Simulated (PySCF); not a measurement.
**C$_{3}$H$_{7}$PSi (SMILES CC#C[SiH2]P): density, localisation and related maps**

```yaml
atoms:
  - { symbol: C, position_ang: [2.6180, 0.3088, -0.3388] }
  - { symbol: C, position_ang: [1.2823, -0.0016, 0.1155] }
  - { symbol: C, position_ang: [0.1731, -0.2689, 0.5080] }
  - { symbol: Si, position_ang: [-1.5728, -0.6128, 0.9956] }
  - { symbol: P, position_ang: [-3.0161, 0.2298, -0.5079] }
  - { symbol: H, position_ang: [2.5704, 0.9075, -1.2485] }
  - { symbol: H, position_ang: [3.1527, 0.8705, 0.4269] }
  - { symbol: H, position_ang: [3.1644, -0.6105, -0.5482] }
  - { symbol: H, position_ang: [-1.7857, -2.0630, 1.0430] }
  - { symbol: H, position_ang: [-1.8521, 0.0331, 2.2822] }
  - { symbol: H, position_ang: [-2.3393, -0.2539, -1.6114] }
  - { symbol: H, position_ang: [-2.3937, 1.4604, -0.5983] }
```

Geometry: GFN2-xTB.

Method: PBE0/pcSseg-1, SCF density, gas phase, non-relativistic in PySCF.

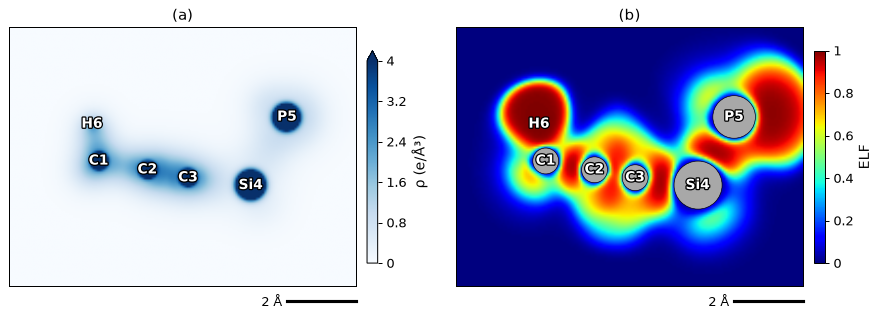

Figure 1. (a) total electron density; (b) electron localisation function on the plane of atoms C2, C1 and H6. Grey discs cover the atomic cores in the ELF map.

Read the bonding off the picture.

- Atoms in the plane: C, Si, P and H.
- C–C (1.21 Å): the density is about 2.7 e/Å³ at the midpoint; the ELF peaks at about 0.85 between the atoms; a short, multiple covalent bond.
- C–Si (1.85 Å): ρ is about 0.93 e/Å³ halfway; the ELF peaks at about 0.95 between the atoms (a covalent bond).
- Si–P (2.25 Å): the density is about 0.75 e/Å³ at the midpoint; the ELF peaks at about 0.95 between the atoms; localised, covalent bonding.
- C–H (1.09 Å): ρ is about 2 e/Å³ halfway; the ELF climbs to about 1 towards the hydrogen, as it does in any bond to H; an ordinary covalent bond to hydrogen.
- The ELF also peaks beside P5, away from the bonds: lone-pair regions.

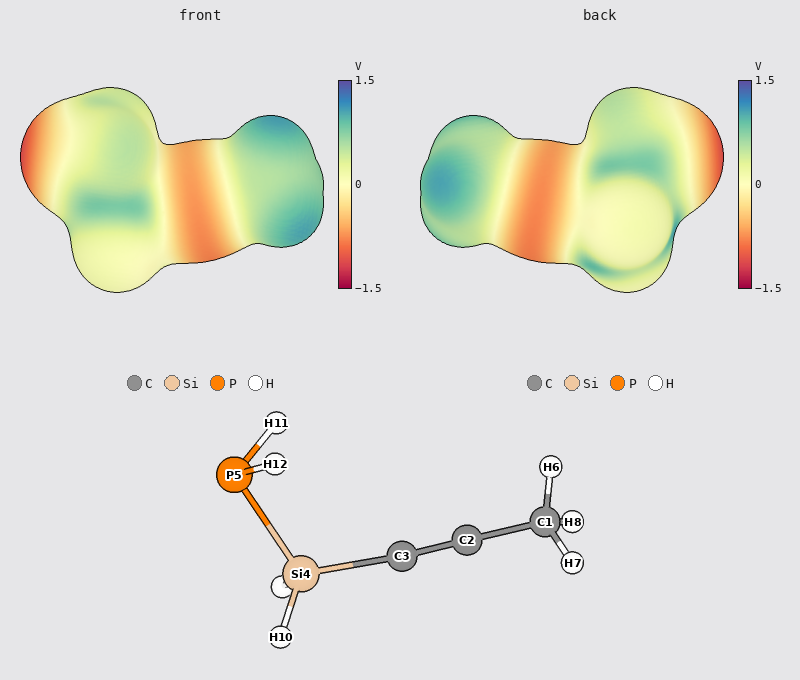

Figure 2. The electrostatic potential painted on the density surface at 0.002 e/bohr³, seen from the front and from behind; red is negative and blue positive. The bare structure is drawn below in the same view.

Which sites attract a positive test charge, and which a negative one?

A positive charge is drawn to the negative regions and a negative charge to the positive ones. The most negative region (about −1.1 V) lies over P5, the most positive (about +1.0 V) over Si4, H6, H7 and H8.

How polar is the molecule by this calculation?

Its dipole moment is 2.45 D.

The PBE0/pcSseg-1 NMR shielding run behind this (12 atoms in its input) took 11 s of wall time on one thread of Intel Xeon 6975P-C, with a peak memory of 0.64 GiB. The host was shared, so the time is rough.
